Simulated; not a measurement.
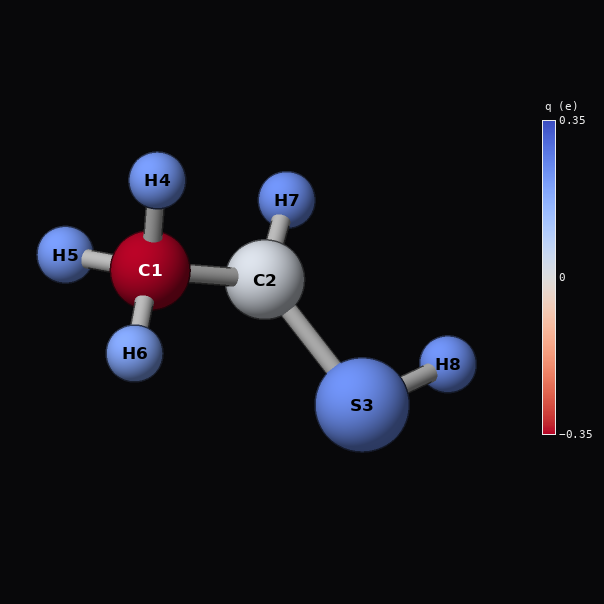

Atoms are coloured by their Mulliken charges. Charge +1, singlet. Computed geometry: PBE0-D4/def2-TZVP optimisation. No frequency run is at hand to confirm it as a minimum. Properties computed with RKS PBE0-D4/def2-TZVP.

Which atom carries the highest charge (most positive or least negative)?

S3 (0.24 e).

And the lowest?

C1 (−0.35 e).

List the Mulliken charges.

```json
{"atom": "C1", "value (e)": "−0.35"}
{"atom": "C2", "value (e)": "0.02"}
{"atom": "S3", "value (e)": "0.24"}
{"atom": "H4", "value (e)": "0.22"}
{"atom": "H5", "value (e)": "0.22"}
{"atom": "H6", "value (e)": "0.19"}
{"atom": "H7", "value (e)": "0.23"}
{"atom": "H8", "value (e)": "0.23"}
```

Mulliken values depend strongly on the basis set and can even reverse the polarity of a bond.

Run time: the PBE0-D4/def2-TZVP run behind this (8 atoms in its input) took 12 s (wall time) on 2 threads of Arm Neoverse V2. The host was shared with other jobs. The program was a development build.
